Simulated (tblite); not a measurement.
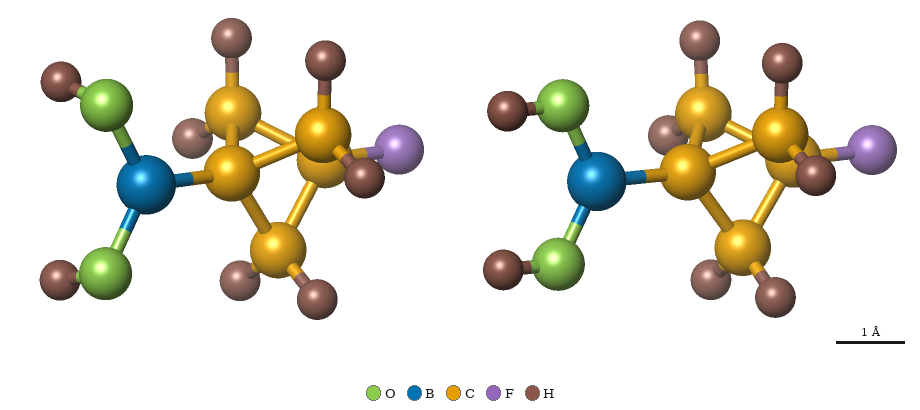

Two geometries of C5H8BFO2, drawn at one scale. One is the start of a relaxation, the other its converged end. Style: ball-and-stick. Shown at a tilt.

Method: GFN2-xTB geometry optimisation, gas phase (tblite 0.8.0). 

**Which of the two is the end point?**

The right one is the relaxed one. After 48 geometry steps the energy has fallen by 39.5 kcal/mol. The atom that moves furthest after the best rigid fit is an H atom (0.93 Å). By element the largest moves are H 0.93 Å, O 0.41 Å, B 0.28 Å, F 0.21 Å, C 0.19 Å. Near-neighbour distances that change, for instance: B–O 1.473 → 1.352 Å, C–H 1.121 → 1.086 Å, C–C 1.526 → 1.558 Å, H–O 0.987 → 0.958 Å. Among the angles between lasting bonds that change: B–O–H 105.0° → 118.1°, O–B–O 119.0° → 124.3°, C–C–C 68.7° → 73.5°. Among other motions, torsion angles change about B–O by about 90°, B–O by about 90°.

Run time: the GFN2-xTB geometry optimisation behind this (17 atoms in its input) took 0.32 s of wall time on one thread of Arm Neoverse V1, with a peak memory of 0.18 GiB. The host was shared, so the time is rough.
